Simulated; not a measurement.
# Cu2SiB: a trial structure relaxed

Where does this trial cell of Cu2SiB go when cell and atoms are let free?

Method: DFT PBE, scalar-relativistic, plane waves, PAW.

2 further runs of the same task are left out: 1 that didn't finish, 1 set aside as unsound or not needed.

## (1) Starting point

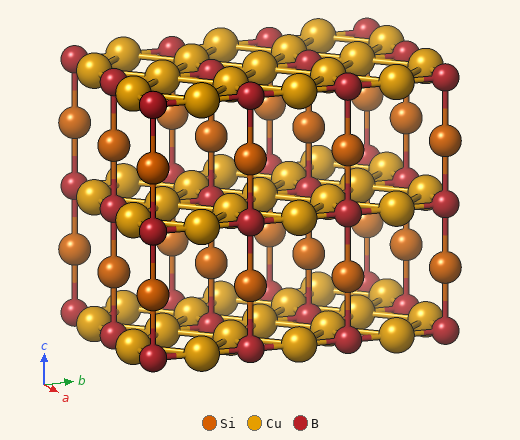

Start, viewed slightly off an axis; silicon orange, copper amber, boron red. 2×3×2 cells are drawn. Atoms on the faces are drawn again on the opposite ones.

As a file:

```cif
data_structure
_symmetry_space_group_name_H-M 'P 1'
_symmetry_Int_Tables_number 1
_cell_length_a 3.2455
_cell_length_b 3.2455
_cell_length_c 4.0262
_cell_angle_alpha 90.000
_cell_angle_beta 90.000
_cell_angle_gamma 90.000
_cell_volume 42.41
loop_
_atom_site_label
_atom_site_type_symbol
_atom_site_fract_x
_atom_site_fract_y
_atom_site_fract_z
_atom_site_occupancy
Si1 Si 0.00000 0.00000 0.50000 1
Cu1 Cu 0.50000 0.00000 0.00000 1
Cu2 Cu 0.00000 0.50000 0.00000 1
B1 B 0.00000 0.00000 0.00000 1
```

A structure generator made this guess: random cell by space group and Wyckoff sites (P4/mmm, No. 123). Its size is a rough estimate.

## (2) Probe: one point on a coarse mesh

input.yaml reads:

```yaml
crystal:
  lattice:
    - [3.24549588, 0.0, 0.0]
    - [0.0, 3.24549588, 0.0]
    - [0.0, 0.0, 4.026174]
  atoms:
    - { symbol: Si, position: [0.0, 0.0, 0.5] }
    - { symbol: Cu, position: [0.5, 0.0, 0.0] }
    - { symbol: Cu, position: [0.0, 0.5, 0.0] }
    - { symbol: B, position: [0.0, 0.0, 0.0] }
basis:
  ecutwfc: 420
kpoints:
  mp_grid: { grid: [6, 6, 4] }
hamiltonian:
  xc: pbe
scf:
  occupations: { method: gaussian, width: 0.1 }
  lower_state_search: "off"
output:
  forces: true
  stress: true
  eigenvalues: true
```

Launch:

```
$ dft run input.yaml --threads 1 --pin off --max-ram 2560MiB --backend cpu --events-out ev --progress --plain --runs-dir out
```

Log, shortened:

```text
[...]
SCF converged after 7 iterations
Free energy (F): -14033.643816 eV
[...]
E sigma→0 (E₀):  -14033.640566 eV
Entropy (-TS):   -0.006500 eV (-1.625 meV/atom)
Fermi energy:    15.250887 eV
[...]
--- Forces (eV/Å), atoms counted from 1 ---
  atom   1  Si    -0.00000000     0.00000000     0.00000000
  atom   2  Cu     0.00000000    -0.00000000    -0.00000000
  atom   3  Cu     0.00000000     0.00000000     0.00000000
  atom   4  B      0.00000000     0.00000000     0.00000000
[...]
--- Stress (GPa, compression-positive) ---
      137.850441       0.000000       0.000000
        0.000000     137.850441       0.000000
        0.000000       0.000000      17.233892
  P = ⅓ Tr σ = 97.6449 GPa (976.449 kbar)
--- Band table (eV; the first three rows and the last of 30) ---
  k-point 0: bands = ["-99.5512", "-99.5073", "-57.5261", "-57.5261", "-56.6530", "-56.6147", "-56.5994", "-56.5994", "0.5513", "6.6482", "8.0651", "8.0929", "8.7344", "9.4140", "9.4140", "10.4742", "11.2913", "11.2913", "11.3454", "12.1034", "12.1819", "12.1819", "14.6497", "19.9736", [...]
[...]
```

It took 5.2 s on 1 thread of Intel Xeon at 2.50GHz (Skylake/Cascade Lake), shared host; peak memory 0.35 GiB.

From the probe: pressure 97.6 GPa, largest force 0.00 eV/Å, gap on this mesh none (metal). A guess like this is first relaxed loosely on the coarse mesh.

## (3) Coarse relaxation

Changes to input.yaml since step 2:

```diff
@@ -23 +23,6 @@
   eigenvalues: true
+relax:
+  adjacent_minimum: "off"
+  f_tol: 0.04
+  max_steps: 70
+  cell: { stress_tol: 0.4 }
```

Launch:

```
$ dft run input.yaml --threads 1 --pin off --max-ram 2560MiB --backend cpu --events-out ev --progress --plain --runs-dir out
```

Log:

```text
Warning: RAYON_NUM_THREADS=1 ignored (pool sized by the plan → 1); use --threads N
Engine: dft, x86_64-unknown-linux-gnu
Pseudopotentials: kind: paw
Pseudopotential: Si, paw, valence charge 4, recommended cutoff 420 eV (normal), Si.paw
Pseudopotential: Cu, paw, valence charge 19, recommended cutoff 420 eV (normal), Cu.paw
Pseudopotential: B, paw, valence charge 3, recommended cutoff 420 eV (normal), B.paw
Functional definition: PBE
  parameter kappa = 0.804
  parameter beta = 0.06672455060314922
  exchange = pbe_x(kappa = kappa, mu = beta*pi^2/3)
  correlation = pbe_c(beta = beta)
Crystal: 4 atoms, lattice volume = 42.409 Å³
Basis set: ecut = 420 eV, 845 PW (Γ), exchange–correlation on 48×48×54 points (8 copies of the dense FFT grid, shifted against one another)
Bands: 27, of which v1, the nominal top of the filled ones, is band 23 counted from 1 (22 counted from 0)
Symmetry: 16 space group operations
Space group: P4/mmm (ITA 123), of the structure as read, at distance tolerance 3.5e-5 Å
k-points: 30 of 144
Non-local potential: Si, projectors of the file, l = 0: 2, l = 1: 2, l = 2: 2
Non-local potential: Cu, projectors of the file, l = 0: 3, l = 1: 2, l = 2: 3, l = 3: 1
Non-local potential: B, projectors of the file, l = 0: 2, l = 1: 2, l = 2: 1
PAW form: soft (Blöchl's): semilocal exchange-correlation on the pseudo side does not see the compensation charge
PAW one-centre angular grid: Si, 110 points (default); XC on 64 Gauss nodes
PAW one-centre angular grid: Cu, 590 points (default); XC on 64 Gauss nodes
PAW one-centre angular grid: B, 110 points (default); XC on 64 Gauss nodes
Initial density: superposition of atomic densities (neutral atoms: chi_scale 0, normalization atom), corrected by the library's trained network
Initial wavefunctions: pseudopotential atomic-orbital guess
Functional: x = pbe(κ = 0.804, μ = 0.2195149727645171), c = pbe(β = 0.06672455060314922)
SCF iter   1: F=—  HF=-14033.651502 eV  |F-HF|=—  |Δ(HF+E_count)|=         —  Δρ=7.45e-3  dr2=2.15e-2  ethr=1.77e-3  ⟨swp⟩=5.2  Hψ=3440  notcnv=0
preconditioner: auto → LDOS  [metal: Δε(μ)=0.064 eV  Ē_g=9.618 eV  σ=0.100 eV  W_gap=0.35  n_scr=18 (ndim 8)  ℏωp=30.7 eV  f_vac=0.020  D(μ)=1.41/eV (n_scr^D=6)  β→1.0]
SCF iter   2: F=—  HF=-14033.644433 eV  |F-HF|=—  |Δ(HF+E_count)|=   7.07e-3  Δρ=1.87e-3  dr2=1.42e-3  ethr=4.78e-5  ⟨swp⟩=2.0  Hψ=1545  notcnv=0  defer=3
SCF iter   3: F=—  HF=-14033.643996 eV  |F-HF|=—  |Δ(HF+E_count)|=   4.37e-4  Δρ=1.54e-3  dr2=6.08e-4  ethr=3.15e-6  ⟨swp⟩=2.1  Hψ=1324  notcnv=0  defer=3
SCF iter   4: F=—  HF=-14033.643860 eV  |F-HF|=—  |Δ(HF+E_count)|=   1.35e-4  Δρ=3.10e-4  dr2=2.42e-5  ethr=1.35e-6  ⟨swp⟩=2.0  Hψ=1179  notcnv=0  defer=3
SCF iter   5: F=—  HF=-14033.643818 eV  |F-HF|=—  |Δ(HF+E_count)|=   4.20e-5  Δρ=1.98e-4  dr2=1.10e-5  ethr=5.38e-8  ⟨swp⟩=2.0  Hψ=1375  notcnv=0  defer=3
SCF iter   6: F=—  HF=-14033.643816 eV  |F-HF|=—  |Δ(HF+E_count)|=   1.91e-6  Δρ=7.85e-5  dr2=1.79e-6  ethr=2.45e-8  ⟨swp⟩=2.4  Hψ=1163  notcnv=0  defer=3
SCF iter   7: F=-14033.643816 eV  HF=-14033.643816 eV  |F-HF|=8.68e-8  |Δ(HF+E_count)|=   3.25e-7  Δρ=1.70e-5  dr2=8.18e-8  ethr=2.22e-10  ⟨swp⟩=4.6  Hψ=3700  notcnv=0
SCF 1 converged in 7 iterations: F = -14033.643816 eV  dr2 = 8.18e-8
relax step   1: F+E_penalty+E_count = -14033.64381593 eV  Δ(F+E_penalty+E_count) = +0.000e0 eV  max|allowed force component| = 3.407e-28 eV/Å  Δτ_max = 0.0000 Å  P = +97.645 GPa  Ω = 42.409 Å³  (7 SCF iters, dr2 threshold 1.00e-7 eV, accepted)
Crystal: 4 atoms, lattice volume = 46.925 Å³
Basis set: ecut = 420 eV, 921 PW (Γ), exchange–correlation on 48×48×54 points (8 copies of the dense FFT grid, shifted against one another)
Initial density: handed on by an earlier stage of this run
Initial wavefunctions: those handed on with the density
iter 1 solved again at ethr=1.69e-3 eV; its pass at ethr=3.10e-3 eV (dr2=7.63e-1 eV) is discarded
SCF iter   1: F=—  HF=-14036.705259 eV  |F-HF|=—  |Δ(HF+E_count)|=         —  Δρ=4.45e-2  dr2=7.64e-1  ethr=1.69e-3  ⟨swp⟩=1.0  Hψ=4459  notcnv=0
preconditioner: auto → LDOS  [metal: Δε(μ)=0.050 eV  Ē_g=9.148 eV  σ=0.100 eV  W_gap=0.28  n_scr=18 (ndim 8)  ℏωp=29.2 eV  f_vac=0.038  D(μ)=1.90/eV (n_scr^D=18)  β→1.0]
SCF iter   2: F=—  HF=-14036.624022 eV  |F-HF|=—  |Δ(HF+E_count)|=   8.12e-2  Δρ=4.34e-2  dr2=4.43e-1  ethr=1.69e-3  ⟨swp⟩=3.0  Hψ=1445  notcnv=0
SCF iter   3: F=—  HF=-14036.532112 eV  |F-HF|=—  |Δ(HF+E_count)|=   9.19e-2  Δρ=1.02e-2  dr2=3.91e-2  ethr=9.84e-4  ⟨swp⟩=2.0  Hψ=1540  notcnv=0  defer=7
SCF iter   4: F=—  HF=-14036.524625 eV  |F-HF|=—  |Δ(HF+E_count)|=   7.49e-3  Δρ=3.19e-3  dr2=2.70e-3  ethr=8.70e-5  ⟨swp⟩=2.0  Hψ=1342  notcnv=0  defer=7
SCF iter   5: F=—  HF=-14036.524539 eV  |F-HF|=—  |Δ(HF+E_count)|=   8.58e-5  Δρ=1.24e-3  dr2=4.54e-4  ethr=6.00e-6  ⟨swp⟩=1.9  Hψ=1081  notcnv=0  defer=7
SCF iter   6: F=—  HF=-14036.524452 eV  |F-HF|=—  |Δ(HF+E_count)|=   8.74e-5  Δρ=1.55e-4  dr2=1.10e-5  ethr=1.01e-6  ⟨swp⟩=2.0  Hψ=1163  notcnv=0  defer=7
SCF iter   7: F=—  HF=-14036.524417 eV  |F-HF|=—  |Δ(HF+E_count)|=   3.47e-5  Δρ=1.51e-5  dr2=8.81e-8  ethr=8.89e-10  ⟨swp⟩=5.5  Hψ=4360  notcnv=0
SCF iter   8: F=-14036.524417 eV  HF=-14036.524417 eV  |F-HF|=2.20e-10  |Δ(HF+E_count)|=   8.79e-9  Δρ=2.41e-6  dr2=2.19e-9  ethr=1.96e-10  ⟨swp⟩=2.5  Hψ=2810  notcnv=0
SCF 2 converged in 8 iterations: F = -14036.524417 eV  dr2 = 2.19e-9
relax step   2: F+E_penalty+E_count = -14036.52441725 eV  Δ(F+E_penalty+E_count) = -2.881e0 eV  max|allowed force component| = 6.143e-29 eV/Å  Δτ_max = 0.0000 Å  P = +56.759 GPa  Ω = 46.925 Å³  energy of the carried Pulay correction = -3.915e-3 eV  (8 SCF iters, dr2 threshold 4.00e-7 eV, accepted)
Crystal: 4 atoms, lattice volume = 51.284 Å³
Basis set: ecut = 420 eV, 985 PW (Γ), exchange–correlation on 48×48×54 points (8 copies of the dense FFT grid, shifted against one another)
iter 1 solved again at ethr=1.53e-3 eV; its pass at ethr=3.10e-3 eV (dr2=6.89e-1 eV) is discarded
SCF iter   1: F=—  HF=-14038.454422 eV  |F-HF|=—  |Δ(HF+E_count)|=         —  Δρ=4.09e-2  dr2=6.89e-1  ethr=1.53e-3  ⟨swp⟩=1.0  Hψ=4710  notcnv=0
preconditioner: auto → LDOS  [metal: Δε(μ)=0.069 eV  Ē_g=8.487 eV  σ=0.100 eV  W_gap=0.37  n_scr=18 (ndim 8)  ℏωp=27.9 eV  f_vac=0.047  D(μ)=1.37/eV (n_scr^D=6)  β→1.0]
SCF iter   2: F=—  HF=-14038.491710 eV  |F-HF|=—  |Δ(HF+E_count)|=   3.73e-2  Δρ=5.83e-2  dr2=9.45e-1  ethr=1.53e-3  ⟨swp⟩=3.2  Hψ=1663  notcnv=0
SCF iter   3: F=—  HF=-14038.299784 eV  |F-HF|=—  |Δ(HF+E_count)|=   1.92e-1  Δρ=1.08e-2  dr2=2.60e-2  ethr=1.53e-3  ⟨swp⟩=2.0  Hψ=1490  notcnv=0  defer=6
SCF iter   4: F=—  HF=-14038.296185 eV  |F-HF|=—  |Δ(HF+E_count)|=   3.60e-3  Δρ=1.97e-3  dr2=7.32e-4  ethr=5.77e-5  ⟨swp⟩=2.1  Hψ=1271  notcnv=0  defer=6
SCF iter   5: F=—  HF=-14038.296439 eV  |F-HF|=—  |Δ(HF+E_count)|=   2.54e-4  Δρ=3.77e-4  dr2=4.79e-5  ethr=1.63e-6  ⟨swp⟩=2.3  Hψ=1327  notcnv=0  defer=6
SCF iter   6: F=—  HF=-14038.296383 eV  |F-HF|=—  |Δ(HF+E_count)|=   5.64e-5  Δρ=6.15e-5  dr2=2.09e-6  ethr=1.06e-7  ⟨swp⟩=2.1  Hψ=1147  notcnv=0  defer=6
SCF iter   7: F=-14038.296382 eV  HF=-14038.296383 eV  |F-HF|=3.79e-7  |Δ(HF+E_count)|=   1.76e-7  Δρ=2.98e-5  dr2=3.31e-7  ethr=8.89e-10  ⟨swp⟩=6.9  Hψ=3760  notcnv=0
SCF 3 converged in 7 iterations: F = -14038.296382 eV  dr2 = 3.31e-7
relax step   3: F+E_penalty+E_count = -14038.29638234 eV  Δ(F+E_penalty+E_count) = -1.772e0 eV  max|allowed force component| = 4.930e-30 eV/Å  Δτ_max = 0.0000 Å  P = +29.971 GPa  Ω = 51.284 Å³  energy of the carried Pulay correction = -7.357e-3 eV  (7 SCF iters, dr2 threshold 4.00e-7 eV, accepted)
[... from here on, the SCF cycles and remarks between the steps are left out ...]
relax step   4: F+E_penalty+E_count = -14039.28049736 eV  Δ(F+E_penalty+E_count) = -9.841e-1 eV  max|allowed force component| = 4.684e-30 eV/Å  Δτ_max = 0.0000 Å  P = +10.622 GPa  Ω = 55.310 Å³  energy of the carried Pulay correction = -1.029e-2 eV  (7 SCF iters, dr2 threshold 4.00e-7 eV, accepted)
relax step   5: F+E_penalty+E_count = -14039.70759751 eV  Δ(F+E_penalty+E_count) = -4.271e-1 eV  max|allowed force component| = 5.004e-30 eV/Å  Δτ_max = 0.0000 Å  P = +0.883 GPa  Ω = 56.418 Å³  energy of the carried Pulay correction = -1.114e-2 eV  (7 SCF iters, dr2 threshold 4.00e-7 eV, accepted)
relax step   6: F+E_penalty+E_count = -14039.72072115 eV  Δ(F+E_penalty+E_count) = -1.312e-2 eV  max|allowed force component| = 2.325e-29 eV/Å  Δτ_max = 0.0000 Å  P = +1.541 GPa  Ω = 55.836 Å³  energy of the carried Pulay correction = -1.080e-2 eV  (6 SCF iters, dr2 threshold 4.00e-7 eV, accepted)
relax step   7: F+E_penalty+E_count = -14039.73630740 eV  Δ(F+E_penalty+E_count) = -1.559e-2 eV  max|allowed force component| = 2.347e-29 eV/Å  Δτ_max = 0.0000 Å  P = -0.025 GPa  Ω = 56.397 Å³  energy of the carried Pulay correction = -1.115e-2 eV  (6 SCF iters, dr2 threshold 4.00e-7 eV, accepted)
relax step   8: F+E_penalty+E_count = -14039.99925034 eV  Δ(F+E_penalty+E_count) = -2.629e-1 eV  max|allowed force component| = 1.383e-29 eV/Å  Δτ_max = 0.0000 Å  P = +6.814 GPa  Ω = 56.397 Å³  stress off target by 9.48e0 GPa  SCF on the basis re-selected at this cell (its energy is not comparable with the rows above)  (9 SCF iters)
relax step   9: F+E_penalty+E_count = -14040.08645990 eV  Δ(F+E_penalty+E_count) = -8.721e-2 eV  max|allowed force component| = 2.051e-29 eV/Å  Δτ_max = 0.0000 Å  P = +2.861 GPa  Ω = 58.484 Å³  energy of the carried Pulay correction = -1.637e-3 eV  (7 SCF iters, dr2 threshold 4.00e-7 eV, accepted)
relax step  10: F+E_penalty+E_count = -14040.10935617 eV  Δ(F+E_penalty+E_count) = -2.290e-2 eV  max|allowed force component| = 4.881e-30 eV/Å  Δτ_max = 0.0000 Å  P = +0.458 GPa  Ω = 60.084 Å³  energy of the carried Pulay correction = -3.255e-3 eV  (6 SCF iters, dr2 threshold 4.00e-7 eV, accepted)
relax step  11: F+E_penalty+E_count = -14040.10988316 eV  Δ(F+E_penalty+E_count) = -5.270e-4 eV  max|allowed force component| = 5.356e-30 eV/Å  Δτ_max = 0.0000 Å  P = -0.037 GPa  Ω = 60.482 Å³  energy of the carried Pulay correction = -3.717e-3 eV  (6 SCF iters, dr2 threshold 4.00e-7 eV, accepted)
iter 1 solved again at ethr=2.99e-7 eV; its pass at ethr=3.10e-3 eV (dr2=1.34e-4 eV) is discarded
SCF iter   1: F=—  HF=-14040.103504 eV  |F-HF|=—  |Δ(HF+E_count)|=         —  Δρ=1.21e-3  dr2=4.03e-5  ethr=2.99e-7  ⟨swp⟩=2.9  Hψ=5441  notcnv=0
preconditioner: auto → LDOS  [metal: Δε(μ)=0.026 eV  Ē_g=7.300 eV  σ=0.100 eV  W_gap=0.14  n_scr=18 (ndim 8)  ℏωp=25.7 eV  f_vac=0.067  D(μ)=2.27/eV (n_scr^D=18)  β→1.0]
SCF iter   2: F=—  HF=-14040.113321 eV  |F-HF|=—  |Δ(HF+E_count)|=   9.82e-3  Δρ=4.08e-4  dr2=6.97e-5  ethr=8.96e-8  ⟨swp⟩=2.6  Hψ=1303  notcnv=0
SCF iter   3: F=—  HF=-14040.113320 eV  |F-HF|=—  |Δ(HF+E_count)|=   7.59e-7  Δρ=3.02e-4  dr2=3.07e-5  ethr=8.96e-8  ⟨swp⟩=2.0  Hψ=1417  notcnv=0
SCF iter   4: F=—  HF=-14040.113316 eV  |F-HF|=—  |Δ(HF+E_count)|=   4.07e-6  Δρ=4.54e-5  dr2=1.14e-6  ethr=6.83e-8  ⟨swp⟩=2.0  Hψ=1132  notcnv=0
SCF iter   5: F=—  HF=-14040.113309 eV  |F-HF|=—  |Δ(HF+E_count)|=   6.95e-6  Δρ=1.77e-5  dr2=3.40e-7  ethr=2.53e-9  ⟨swp⟩=2.5  Hψ=1247  notcnv=0
SCF iter   6: F=—  HF=-14040.113309 eV  |F-HF|=—  |Δ(HF+E_count)|=   4.17e-7  Δρ=1.02e-5  dr2=4.79e-8  ethr=7.55e-10  ⟨swp⟩=2.0  Hψ=1186  notcnv=0
SCF iter   7: F=—  HF=-14040.113309 eV  |F-HF|=—  |Δ(HF+E_count)|=   9.98e-9  Δρ=2.45e-6  dr2=3.08e-9  ethr=1.06e-10  ⟨swp⟩=2.1  Hψ=1206  notcnv=0
SCF iter   8: F=-14040.113309 eV  HF=-14040.113309 eV  |F-HF|=3.46e-11  |Δ(HF+E_count)|=  2.78e-10  Δρ=2.91e-7  dr2=5.57e-11  ethr=5.69e-12  ⟨swp⟩=4.1  Hψ=2724  notcnv=0
SCF 12 converged in 8 iterations: F = -14040.113309 eV  dr2 = 5.57e-11
relax step  12: F+E_penalty+E_count = -14040.11330925 eV  Δ(F+E_penalty+E_count) = -3.426e-3 eV  max|allowed force component| = 9.466e-30 eV/Å  Δτ_max = 0.0000 Å  P = -0.076 GPa  Ω = 60.482 Å³  stress off target by 7.79e-2 GPa  SCF on the basis re-selected at this cell (its energy is not comparable with the rows above)  (8 SCF iters)
basis re-selected at this cell: Δ(F+E_penalty+E_count) = -3.426e-3 eV, ΔP = -0.039 GPa vs the last step (what re-selecting the basis moved, of the pressure what is left beyond the Pulay correction that the steps carried, after the strain that the cell walked since its last selection, with what the two solves' SCF thresholds leave and, on support functions, any second-order correction that the steps lacked; it is no measure of the basis error at this ecutwfc). This SCF's stress stands 7.79e-2 GPa from its target on what of the cell is left free (relax.cell.stress_tol is 4.00e-1 GPa) and its largest allowed force component is 9.47e-30 eV/Å (relax.f_tol is 4.00e-2 eV/Å): within both
SCF converged after 8 iterations
Free energy (F): -14040.113309 eV
Harris-Foulkes:  -14040.113309 eV  (|F-HF|=3.46e-11)
Internal energy: -14040.102017 eV  (E = F + TS)
E sigma→0 (E₀):  -14040.107663 eV
Entropy (-TS):   -0.011293 eV (-2.823 meV/atom)
Fermi energy:    9.834616 eV
--- Per-component energies (eV) ---
  E_band       = -987.552639
  E_kinetic    = 689.522320
  E_local      = -11217.328387  (includes V_loc(G=0)·N_el)
  E_nonlocal   = 821.487616
  E_hartree    = 4974.762763
  E_xc         = -264.574173
  E_vxc        = -313.507605  (∫ρ·V_xc dr)
  E_paw        = -3921.718394  (= ΣΔE_a)
  E_vpaw       = -917.251659  (= ΣTr[D̂ρ^β])
  E_aug_tail   = 0.000475  (compensation charges beyond the density's cutoff)
  E_ewald      = -5122.254236
  E_smearing   = -0.011293  (= −TS)
  E_closure    = 0.000000  (closes the sum)
  Σ components = -14040.113309   (vs F -14040.113309, Δ=0.00e0)
--- Forces (eV/Å), atoms counted from 1 ---
  atom   1  Si     0.00000000     0.00000000     0.00000000
  atom   2  Cu    -0.00000000     0.00000000     0.00000000
  atom   3  Cu     0.00000000    -0.00000000     0.00000000
  atom   4  B      0.00000000     0.00000000     0.00000000
  max |Σ_I F_I| component: 1.26e-29 eV/Å
--- Stress (GPa, compression-positive) ---
       -0.077863       0.000000       0.000000
        0.000000      -0.077863       0.000000
        0.000000       0.000000      -0.071726
  P = ⅓ Tr σ = -0.0758 GPa (-0.758 kbar)
--- Band table (eV; the first three rows and the last of 30) ---
  k-point 0: bands = ["-103.4668", "-103.4649", "-61.0359", "-61.0359", "-60.8339", "-60.8315", "-60.6695", "-60.6695", "-3.1055", "4.2791", "4.6242", "5.5745", "5.6667", "5.6667", "5.8029", "6.0008", "6.0008", "6.2782", "6.6574", "6.7833", "6.7833", "7.1466", "10.1156", "11.4342", "11.4781", "14.7920", "14.7920"]
  k-point 1: bands = ["-103.4668", "-103.4650", "-61.0359", "-61.0359", "-60.8340", "-60.8317", "-60.6694", "-60.6694", "-2.5462", "1.8076", "5.4822", "5.4822", "5.5966", "5.6132", "6.1409", "6.4044", "6.5437", "6.5437", "6.7509", "6.7521", "6.7521", "7.1471", "11.0557", "11.8348", "11.8556", "12.7317", "12.7317"]
  k-point 2: bands = ["-103.4668", "-103.4650", "-61.0359", "-61.0359", "-60.8342", "-60.8318", "-60.6695", "-60.6695", "-1.2985", "-0.3194", "5.4065", "5.4065", "5.6189", "5.7869", "6.4729", "6.5171", "6.7171", "6.7171", "6.9130", "7.1200", "7.1200", "7.1477", "10.9636", "11.2519", "11.2519", "12.3882", "12.9482"]
  k-point 29: bands = ["-103.4659", "-103.4659", "-61.0444", "-61.0268", "-60.8330", "-60.8330", "-60.6775", "-60.6618", "0.0094", "0.2810", "3.4862", "3.4862", "6.0339", "6.3055", "6.3055", "6.4563", "6.7453", "6.7453", "6.9006", "6.9837", "6.9837", "7.2762", "8.4722", "8.4722", "10.2418", "13.8097", "15.0834"]
--- Relaxed structure (10 steps of the walk, 10 accepted, 2 SCFs on fresh bases) ---
  F+E_penalty+E_count = -14040.11330925 eV   max|allowed force component| = 9.466e-30 eV/Å   (the final SCF, on the basis selected at the relaxed cell)
  cell:  # Å, volume = 60.4820 Å³
    - [4.033801456571556, -1.7251918502300436e-33, -5.7805152644180416e-33]
    - [-2.083673273654468e-33, 4.033801456571556, 3.4727887894241136e-34]
    - [-5.6144804447662004e-33, 4.308140403946789e-34, 3.7170397457381]
  atoms:
    - { symbol: Si, position: [-1.8670283351242347e-34, 1.3396143313884235e-34, 0.5] }
    - { symbol: Cu, position: [0.5, 1.594888529177707e-33, 3.0670142563431104e-34] }
    - { symbol: Cu, position: [1.9723816520433587e-35, 0.5, -1.956620091796987e-34] }
    - { symbol: B, position: [2.4165881481201955e-35, -9.281699602487567e-34, -1.6950211300191874e-34] }
```

Run time: 87 s. Hardware: 1 thread of Intel Xeon at 2.50GHz (Skylake/Cascade Lake), shared host; peak memory 0.39 GiB.

Step by step:

```csv
step,E - E(step 1) (eV/cell),largest force component (eV/Å),pressure (GPa),volume (Å³)
1,0.0000,0.0000,97.64,42.41
2,-2.8806,0.0000,56.76,46.92
3,-4.6526,0.0000,29.97,51.28
4,-5.6367,0.0000,10.62,55.31
5,-6.0638,0.0000,0.88,56.42
6,-6.0769,0.0000,1.54,55.84
7,-6.0925,0.0000,-0.03,56.40
8,-6.3554,0.0000,6.81,56.40
9,-6.4426,0.0000,2.86,58.48
10,-6.4655,0.0000,0.46,60.08
11,-6.4661,0.0000,-0.04,60.48
12,-6.4695,0.0000,-0.08,60.48
```

Step 1 is the start. Steps 8, 12 each repeat the geometry before them on a plane-wave basis chosen anew, so the energy can jump there without any move.

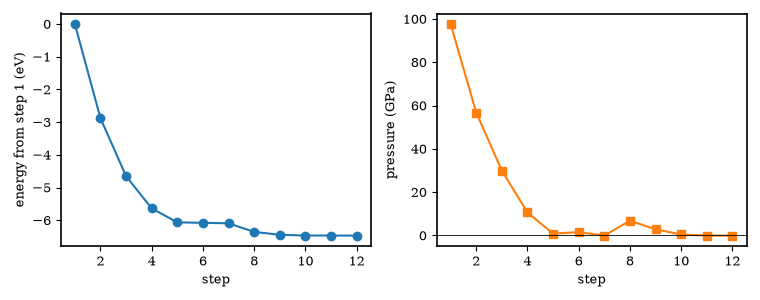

Energy and pressure along the relaxation.

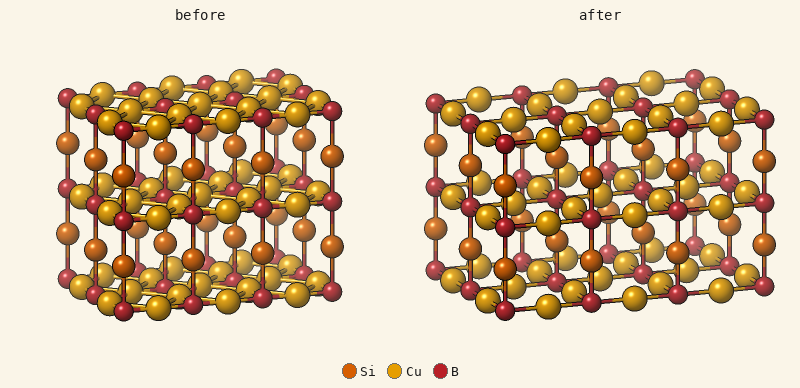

Before and after, at one scale.

|  | before | after | change |
| --- | --- | --- | --- |
| a (Å) | 3.245 | 4.034 | +24.3 % |
| b (Å) | 3.245 | 4.034 | +24.3 % |
| c (Å) | 4.026 | 3.717 | -7.7 % |
| volume (Å³/atom) | 10.60 | 15.12 | +42.6 % |
| shortest distance (Å) | 1.623 | 1.859 | +14.5 % |
| space group (0.01 Å) | P4/mmm | P4/mmm | same |

The run keeps the 16 symmetry operations of the start, so it could not have lowered the symmetry.

(Part 1 of 2 ends here.)
